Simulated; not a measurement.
## Geometry relaxation of CH$_{6}$OSZn

- system: CH$_{6}$OSZn
- method: RKS PBE0/def2-SVP

The input holds or restrains some coordinates. It belongs to a series of runs on one base structure; here: pulled along the bonds that form and break, towards end B.

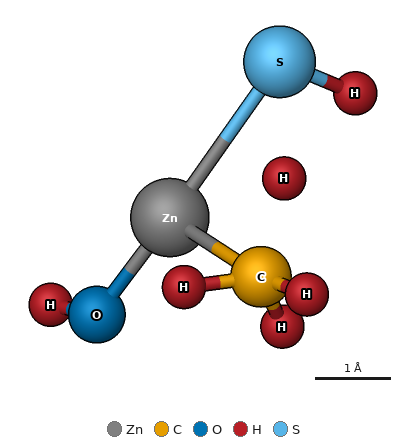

Fig. 1: The structure as given in the input (ball-and-stick view, seen at a tilt). Sticks mark near contacts.

**The input**
```yaml
crystal:
  periodic: [false, false, false]
  atoms:
    - { symbol: Zn, position_ang: [-1.0679, 0.2397, -0.2155] }
    - { symbol: C, position_ang: [1.0191, -0.7111, 0.0341] }
    - { symbol: O, position_ang: [-1.7339, -0.3299, -1.723] }
    - { symbol: H, position_ang: [0.7382, 0.1311, 1.0991] }
    - { symbol: S, position_ang: [-0.2212, 1.3271, 2.0488] }
    - { symbol: H, position_ang: [2.0, -1.1004, 0.2843] }
    - { symbol: H, position_ang: [1.1093, -0.1868, -0.9176] }
    - { symbol: H, position_ang: [0.3417, -1.5662, -0.0205] }
    - { symbol: H, position_ang: [-2.6171, -0.09, -1.9967] }
    - { symbol: H, position_ang: [0.4317, 2.2866, 1.4069] }
basis:
  gaussian: { orbitals: def2-SVP }
hamiltonian:
  xc: pbe0
relax:
  f_tol: 0.15
  max_steps: 25
  restrain:
    - { distance: [0, 4], at: 2.27, k: 30.0 }
    - { distance: [3, 1], at: 1.07, k: 30.0 }
    - { distance: [0, 1], at: 3.28, k: 30.0 }
    - { distance: [3, 4], at: 2.66, k: 30.0 }
output:
  orbitals: {}
```

Run on 2 threads of Arm Neoverse V2, 24 GiB of memory available, shared host.

Command:
```bash
dft run input.yaml --threads 2 --pin off --max-ram 3072MiB --backend cpu --events-out ev --progress --plain --runs-dir out
```

**Log**
```
The last accepted step is kept in [file] (removed where the run ends without a failure and the disk answers)
Engine: dft, aarch64-unknown-linux-gnu
Functional definition: PBE0
  parameter a = 0.25
  parameter kappa = 0.804
  parameter beta = 0.06672455060314922
  exchange = (1 - a)*pbe_x(kappa = kappa, mu = beta*pi^2/3) + a*exact_x
  correlation = pbe_c(beta = beta)
1124 factors; integrals over basis functions are off by at most 3.6e-4 eV
mean field evaluation 1: about -62399.2493 eV, gradient 7.1e1 eV
mean field evaluation 2: about -62364.9430 eV, gradient 1.4e2 eV
mean field evaluation 4: about -62409.1443 eV, gradient 8.4e0 eV
mean field evaluation 8: about -62409.3528 eV, gradient 2.8e-1 eV
mean field evaluation 16: about -62409.3532 eV, gradient 3.1e-5 eV
mean field -62409.35315307 eV, -2293.5014257963 hartree, gradient 3.2e-5 eV, S^2 0.000000; 0 other end points of the search recorded, 0 dependent functions left out
the calculation of the forces begins
reference -62409.35318597 eV, -2293.5014270054 hartree; 33, 33 occupied and 74, 74 virtual orbitals, 1124 factors
relax step   1: F+E_penalty+E_count = -62409.35315307 eV  Δ(F+E_penalty+E_count) = +0.000e0 eV  max|allowed force component| = 2.539e0 eV/Å  E_restraint = 28.88292594 eV  max|allowed force component, restraints' pulls added| = 2.492e1 eV/Å  Δτ_max = 0.0000 Å  (29 SCF iters, accepted)
  distance Zn 0 - S 4 = 2.6507 Å
  distance H 3 - C 1 = 1.3865 Å
  distance Zn 0 - C 1 = 2.3069 Å
  distance H 3 - S 4 = 1.8036 Å
these checks for a lower state are left out or cut short: starts, cluster_reference, orbital_swaps, neighbouring_geometries, increment
1124 factors; integrals over basis functions are off by at most 3.1e-4 eV
mean field -62410.10834628 eV, -2293.5291786348 hartree, gradient 2.2e-5 eV, S^2 0.000000; 0 other end points of the search recorded, 0 dependent functions left out
[... from here on the field's lines of each further geometry are left out, up to the last ...]
relax step   2: F+E_penalty+E_count = -62410.10834628 eV  Δ(F+E_penalty+E_count) = -7.552e-1 eV  max|allowed force component| = 4.961e0 eV/Å  E_restraint = 13.61995613 eV  max|allowed force component, restraints' pulls added| = 1.578e1 eV/Å  Δτ_max = 0.1949 Å  (32 SCF iters, accepted)
relax step   3: F+E_penalty+E_count = -62410.49879357 eV  Δ(F+E_penalty+E_count) = -3.904e-1 eV  max|allowed force component| = 6.151e0 eV/Å  E_restraint = 4.62597191 eV  max|allowed force component, restraints' pulls added| = 8.852e0 eV/Å  Δτ_max = 0.1995 Å  (31 SCF iters, accepted)
relax step   4: F+E_penalty+E_count = -62410.79403118 eV  Δ(F+E_penalty+E_count) = -2.952e-1 eV  max|allowed force component| = 4.249e0 eV/Å  E_restraint = 0.74183703 eV  max|allowed force component, restraints' pulls added| = 3.538e0 eV/Å  Δτ_max = 0.1946 Å  (31 SCF iters, accepted)
relax step   5: F+E_penalty+E_count = -62411.27079333 eV  Δ(F+E_penalty+E_count) = -4.768e-1 eV  max|allowed force component| = 1.621e0 eV/Å  E_restraint = 0.01956746 eV  max|allowed force component, restraints' pulls added| = 1.358e0 eV/Å  Δτ_max = 0.1967 Å  (31 SCF iters, accepted)
relax step   6: F+E_penalty+E_count = -62411.37417691 eV  Δ(F+E_penalty+E_count) = -1.034e-1 eV  max|allowed force component| = 6.819e-1 eV/Å  E_restraint = 0.02070876 eV  max|allowed force component, restraints' pulls added| = 4.398e-1 eV/Å  Δτ_max = 0.1999 Å  (30 SCF iters, accepted)
relax step   7: F+E_penalty+E_count = -62411.38912315 eV  Δ(F+E_penalty+E_count) = -1.495e-2 eV  max|allowed force component| = 6.563e-1 eV/Å  E_restraint = 0.01594268 eV  max|allowed force component, restraints' pulls added| = 1.948e-1 eV/Å  Δτ_max = 0.1999 Å  (29 SCF iters, accepted)
relax step   8: F+E_penalty+E_count = -62411.39205311 eV  Δ(F+E_penalty+E_count) = -2.930e-3 eV  max|allowed force component| = 6.852e-1 eV/Å  E_restraint = 0.01545868 eV  max|allowed force component, restraints' pulls added| = 3.202e-2 eV/Å  Δτ_max = 0.0745 Å  (30 SCF iters, accepted)
relax step   9: F+E_penalty+E_count = -62411.36843438 eV  Δ(F+E_penalty+E_count) = +2.362e-2 eV  max|allowed force component| = 7.771e-1 eV/Å  E_restraint = 0.01592168 eV  max|allowed force component, restraints' pulls added| = 7.771e-1 eV/Å  Δτ_max = 0.1964 Å  (29 SCF iters, rejected (line search))
the calculation of the forces begins
reference -62411.39239224 eV, -2293.5763664536 hartree; 33, 33 occupied and 74, 74 virtual orbitals, 1124 factors
relax step  10: F+E_penalty+E_count = -62411.39235759 eV  Δ(F+E_penalty+E_count) = -3.045e-4 eV  max|allowed force component| = 6.745e-1 eV/Å  E_restraint = 0.01474599 eV  max|allowed force component, restraints' pulls added| = 1.456e-1 eV/Å  Δτ_max = 0.0959 Å  (30 SCF iters, accepted)
  distance Zn 0 - S 4 = 2.2449 Å
  distance H 3 - C 1 = 1.0868 Å
  distance Zn 0 - C 1 = 3.2786 Å
  distance H 3 - S 4 = 2.6685 Å
1124 factors; integrals over basis functions are off by at most 3.1e-4 eV
mean field evaluation 96: about -62411.3924 eV, gradient 2.6e-3 eV
```

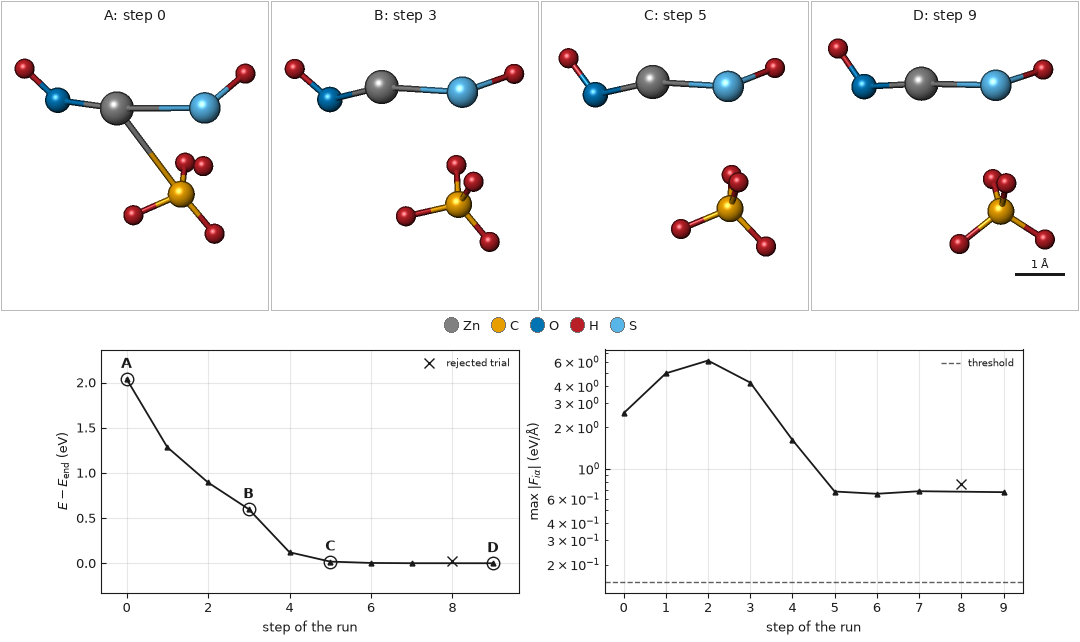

Fig. 2: Frames of the restrained relaxation (ball-and-stick view, seen at a tilt) above the curves, on which the letters mark them (the first geometry is step 0 here and step 1 in the log).

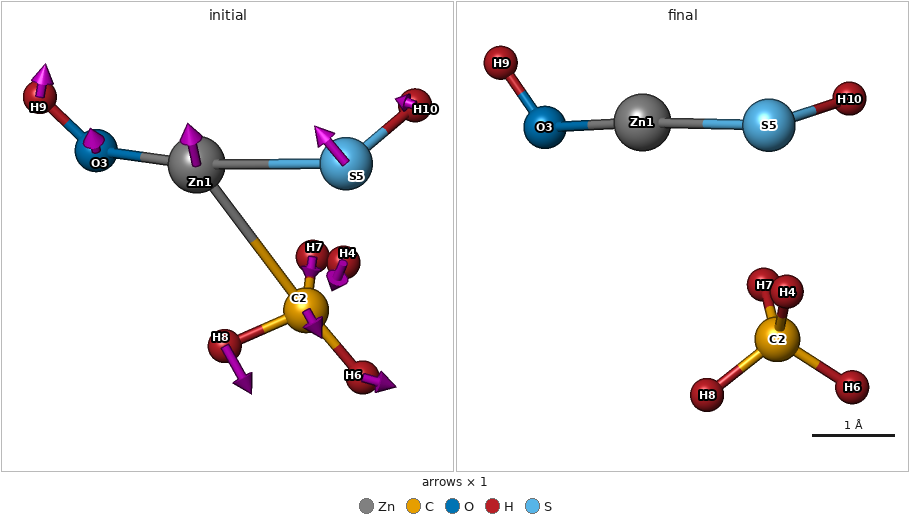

Fig. 3: Before (left) and after (right) the restrained relaxation, at one scale (ball-and-stick view, seen at a tilt). The pink arrows give the displacements, at true length. The largest move after the best rigid fit is that of H8, 0.69 Å. By element the largest moves are H 0.69 Å, Zn 0.62 Å, S 0.62 Å, C 0.41 Å, O 0.39 Å. Distances before and after: Zn1–C2 2.307 → 3.279 Å, Zn1–S5 2.651 → 2.245 Å, C2–H4 1.387 → 1.087 Å, Zn1–O3 1.744 → 1.774 Å. Bonds break: Zn1–C2 (2.31 → 3.28 Å). Among the angles that change: Zn1–O3–H9 121.3° → 114.1°, H7–C2–H8 112.6° → 108.9°, O3–Zn1–S5 174.0° → 176.9°. After 9 geometry steps the energy has fallen by 2.039 eV. The largest force component goes from 2.5 to 0.67 eV/Å. The line search rejected the trial step at point 8 (counted from 0) and went back. (Atoms are counted from 1 in the order of the input.)

```
mean field -62411.39235759 eV, -2293.5763651803 hartree, gradient 2.4e-5 eV, S^2 0.000000; 1 other end points of the search recorded, 0 dependent functions left out
the calculation of the forces begins
reference -62411.39239224 eV, -2293.5763664536 hartree; 33, 33 occupied and 74, 74 virtual orbitals, 1124 factors
Total energy: -62411.39239224 eV, -2293.5763664536 hartree
Atom 0 at    -1.502659     0.658702    -0.050450 Å, force     0.320580     0.278330     0.674495 eV/Å
Atom 1 at     1.365286    -0.922999     0.099287 Å, force     0.235052    -0.342791    -0.488928 eV/Å
Atom 2 at    -2.013257    -0.094096    -1.573276 Å, force     0.012744     0.001124     0.030436 eV/Å
Atom 3 at     0.891662    -0.281566     0.837711 Å, force    -0.116840     0.170518     0.311004 eV/Å
Atom 4 at    -0.764672     1.531617     1.881683 Å, force    -0.362613    -0.108093    -0.594205 eV/Å
Atom 5 at     2.440615    -1.000448     0.321502 Å, force    -0.077700    -0.005798    -0.025353 eV/Å
Atom 6 at     1.237103    -0.502161    -0.913429 Å, force     0.004820    -0.074123     0.108179 eV/Å
Atom 7 at     0.911762    -1.926892     0.129644 Å, force     0.056736     0.105694    -0.005059 eV/Å
Atom 8 at    -2.781329     0.319618    -1.978513 Å, force    -0.026412     0.002049    -0.041704 eV/Å
Atom 9 at     0.215389     2.218325     1.245741 Å, force    -0.046368    -0.026909     0.031134 eV/Å
Dipole moment:    -0.142462     0.240321    -0.195661 e Å
```

**Trajectory as extended XYZ (Å, eV, eV/Å), 10 frames, from step=1 to step=10**
```
10
Properties=species:S:1:pos:R:3:forces:R:3 step=1 energy=-62409.35315
Zn   -1.0679    0.2397   -0.2155    1.0808   1.1356   2.4241
C     1.0191   -0.7111    0.0341   -0.2878   1.5496   2.1710
O    -1.7339   -0.3299   -1.7230   -0.0982  -0.3944  -0.7030
H     0.7382    0.1311    1.0991    0.6713  -2.1159  -2.5391
S    -0.2212    1.3271    2.0488   -1.6942  -0.2606  -0.2547
H     2.0000   -1.1004    0.2843    0.4745  -0.2138   0.0797
H     1.1093   -0.1868   -0.9176    0.0473   0.0539  -0.5605
H     0.3417   -1.5662   -0.0205   -0.2261  -0.4199  -0.2095
H    -2.6171   -0.0900   -1.9967   -0.2774   0.1410   0.0116
H     0.4317    2.2866    1.4069    0.3098   0.5245  -0.4196
10
Properties=species:S:1:pos:R:3:forces:R:3 step=2 energy=-62410.10835
Zn   -1.2005    0.3559   -0.1520    0.7713   0.9589   1.7886
C     1.1290   -0.7491    0.0660   -4.9614   2.8036   0.2186
O    -1.7347   -0.3228   -1.7109    0.2431  -0.0643   0.1517
H     0.8275    0.0018    0.9837    0.8365  -1.9158  -2.1687
S    -0.3406    1.3904    2.0460   -1.4692  -0.2467  -1.0685
H     2.0377   -1.1172    0.2907    3.7397  -1.7110   0.5862
H     1.1154   -0.1915   -0.9103    0.3154  -0.3607   0.5567
H     0.3521   -1.5627   -0.0177    0.7062   0.3487   0.1450
H    -2.6177   -0.0924   -2.0015   -0.2287   0.0922  -0.0282
H     0.4317    2.2877    1.4058    0.0472   0.0951  -0.1814
10
Properties=species:S:1:pos:R:3:forces:R:3 step=3 energy=-62410.49879
Zn   -1.3379    0.4821   -0.0812    0.6926   0.3585   0.6721
C     1.2072   -0.7853    0.0758   -6.1511   1.9521  -2.1133
O    -1.7297   -0.3148   -1.6924    0.1224   0.5407   1.0642
H     0.9271   -0.1134    0.8942    0.0737  -0.0285   0.0612
S    -0.4683    1.4434    2.0141   -0.8602  -0.0525  -1.4143
H     2.1011   -1.1487    0.2968    4.5544  -2.1880   0.5500
H     1.1217   -0.1984   -0.8977    0.6547  -0.6488   0.9074
H     0.3663   -1.5553   -0.0140    1.2626   0.4291   0.2316
H    -2.6162   -0.0932   -2.0017    0.0333  -0.0188  -0.0136
H     0.4287    2.2838    1.4060   -0.3825  -0.3437   0.0546
10
Properties=species:S:1:pos:R:3:forces:R:3 step=4 energy=-62410.79403
Zn   -1.4724    0.6092   -0.0211    0.7568  -0.2351  -0.3049
C     1.2623   -0.8292    0.0564   -4.2487   0.9521  -2.0446
O    -1.7300   -0.2882   -1.6468   -0.1797   0.9358   1.4527
H     1.0048   -0.1813    0.8592   -0.2915   0.8119   1.0459
S    -0.5977    1.4911    1.9555   -0.2827   0.2367  -1.0507
H     2.1866   -1.2023    0.2874    2.7978  -1.5322   0.0206
H     1.1475   -0.2156   -0.8870    0.7540  -0.6501   0.6384
H     0.3991   -1.5606   -0.0117    1.2017   0.1373   0.1259
H    -2.6121   -0.0928   -1.9983    0.2320  -0.0903   0.0182
H     0.4118    2.2699    1.4063   -0.7397  -0.5661   0.0984
10
Properties=species:S:1:pos:R:3:forces:R:3 step=5 energy=-62411.27079
Zn   -1.5327    0.7397   -0.0337    0.6664   0.0583   0.7937
C     1.3116   -0.8627    0.0599   -1.6213   0.2914  -0.8200
O    -1.7639   -0.1825   -1.5348   -0.4927   0.2203  -0.0707
H     1.0316   -0.2079    0.8761   -0.0816   0.2931   0.4485
S    -0.7383    1.5119    1.9211    0.0690   0.4106  -0.9294
H     2.2805   -1.2662    0.2707    0.8553  -0.5252  -0.1339
H     1.2558   -0.2764   -0.8837    0.3939  -0.2764   0.2856
H     0.5119   -1.6326   -0.0251    0.5691   0.0524   0.0916
H    -2.6344   -0.0265   -1.9292    0.2597  -0.1284  -0.0347
H     0.2778    2.2032    1.2786   -0.6179  -0.3960   0.3695
10
Properties=species:S:1:pos:R:3:forces:R:3 step=6 energy=-62411.37418
Zn   -1.5157    0.7111   -0.0039    0.3721   0.0561   0.6045
C     1.3384   -0.8911    0.0565   -0.3904  -0.1223  -0.4583
O    -1.9413   -0.2261   -1.4536   -0.2532   0.2464  -0.1068
H     0.9257   -0.2409    0.8266   -0.0228   0.1575   0.2894
S    -0.7310    1.5499    1.9216   -0.2804   0.0861  -0.6819
H     2.3370   -1.2165    0.3557    0.1747  -0.0969  -0.0616
H     1.3630   -0.3468   -0.9023    0.1613  -0.0753   0.0831
H     0.6623   -1.7526   -0.0706    0.1802  -0.0060   0.0367
H    -2.6559    0.1372   -1.9964    0.2255  -0.1177   0.1645
H     0.2176    2.2760    1.2662   -0.1669  -0.1280   0.1304
10
Properties=species:S:1:pos:R:3:forces:R:3 step=7 energy=-62411.38912
Zn   -1.5118    0.6786   -0.0486    0.3066   0.2660   0.6563
C     1.3599   -0.8951    0.0951    0.2066  -0.3583  -0.3695
O    -2.0157   -0.1273   -1.5438    0.1948  -0.1042   0.0936
H     0.8922   -0.2717    0.8549   -0.0620   0.1277   0.2762
S    -0.7570    1.5618    1.8715   -0.4500  -0.1542  -0.5368
H     2.4051   -1.0999    0.3740   -0.0841   0.0421  -0.0259
H     1.3368   -0.3893   -0.8822    0.0152  -0.0186   0.0154
H     0.8172   -1.8491    0.0112    0.0278   0.0560   0.0042
H    -2.7973    0.2199   -1.9747   -0.1855   0.1104  -0.0874
H     0.2706    2.1721    1.2423    0.0306   0.0331  -0.0258
10
Properties=species:S:1:pos:R:3:forces:R:3 step=8 energy=-62411.39205
Zn   -1.5086    0.6650   -0.0462    0.3197   0.2759   0.6852
C     1.3635   -0.9095    0.0952    0.1896  -0.2719  -0.3825
O    -2.0266   -0.1290   -1.5436   -0.0102  -0.0005  -0.0151
H     0.8958   -0.2733    0.8436   -0.0836   0.1405   0.2871
S    -0.7596    1.5458    1.8778   -0.4122  -0.1336  -0.5616
H     2.4215   -1.0587    0.3493    0.0028   0.0027   0.0029
H     1.2957   -0.4428   -0.8985   -0.0036  -0.0118  -0.0125
H     0.8571   -1.8837    0.0638   -0.0015  -0.0079   0.0053
H    -2.7763    0.2814   -1.9858    0.0024   0.0018  -0.0057
H     0.2373    2.2048    1.2443   -0.0034   0.0049  -0.0030
10
Properties=species:S:1:pos:R:3:forces:R:3 step=9 energy=-62411.36843 accepted=F
Zn   -1.5037    0.6353   -0.0345    0.3135   0.2731   0.7130
C     1.3691   -0.9410    0.0945    0.3204  -0.4727  -0.6384
O    -2.0612   -0.1334   -1.5347   -0.7771   0.7273  -0.5962
H     0.8926   -0.2795    0.8154   -0.1312   0.1275   0.2806
S    -0.7660    1.5127    1.8958   -0.2375   0.0006  -0.6808
H     2.4626   -0.9412    0.2836   -0.3586  -0.0551  -0.1027
H     1.1783   -0.5787   -0.9419    0.0745  -0.1945   0.4044
H     0.9674   -1.9738    0.1990    0.1963   0.4523  -0.0426
H    -2.7047    0.4329   -2.0249    0.7589  -0.7199   0.5435
H     0.1654    2.2667    1.2476   -0.1592  -0.1386   0.1192
10
Properties=species:S:1:pos:R:3:forces:R:3 step=10 energy=-62411.39236
Zn   -1.5027    0.6587   -0.0505    0.3206   0.2783   0.6745
C     1.3653   -0.9230    0.0993    0.2351  -0.3428  -0.4889
O    -2.0133   -0.0941   -1.5733    0.0127   0.0011   0.0304
H     0.8917   -0.2816    0.8377   -0.1168   0.1705   0.3110
S    -0.7647    1.5316    1.8817   -0.3626  -0.1081  -0.5942
H     2.4406   -1.0004    0.3215   -0.0777  -0.0058  -0.0254
H     1.2371   -0.5022   -0.9134    0.0048  -0.0741   0.1082
H     0.9118   -1.9269    0.1296    0.0567   0.1057  -0.0051
H    -2.7813    0.3196   -1.9785   -0.0264   0.0020  -0.0417
H     0.2154    2.2183    1.2457   -0.0464  -0.0269   0.0311
```

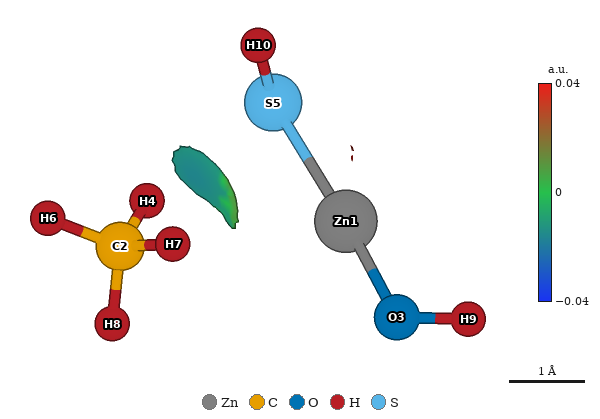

Fig. 4: Non-covalent interaction (NCI) plot: the surface where the reduced density gradient is 0.4, for densities under 0.05 a.u., coloured by sign(λ₂)ρ; seen at a tilt.

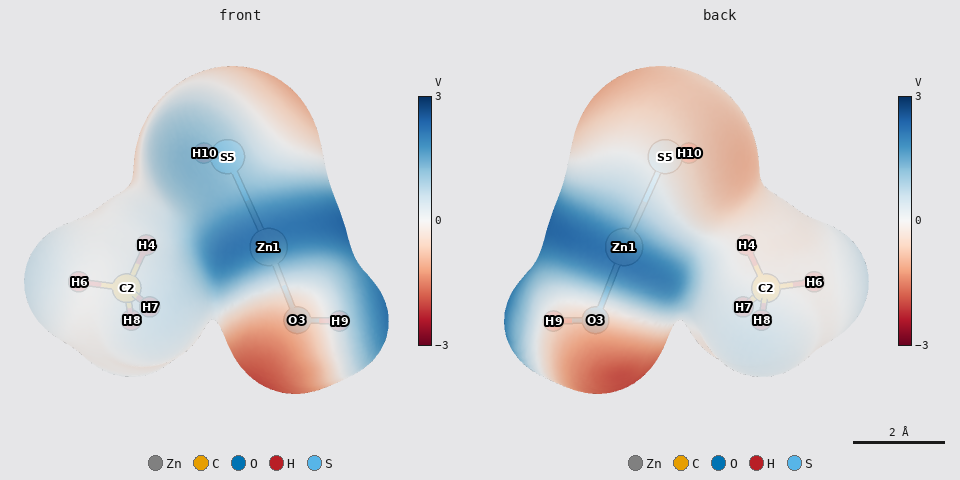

Fig. 5: The electrostatic potential painted on the density surface at 0.002 e/bohr³, seen face on and from behind; the colour scale runs from red (negative) to blue (positive). A positive charge is drawn to the negative regions and a negative charge to the positive ones.

**Key numbers**

| quantity | value |
| --- | --- |
| outcome | converged under the restraints of the input |
| total energy | −62411.3924 eV |
| mean-field energy | −62411.3924 eV |
| largest force (length of the vector) at the end, held atoms and coordinates included | 0.797 eV/Å |
| wall time | 32 s (CPU time 61 s) |
| peak memory | 0.24 GiB |
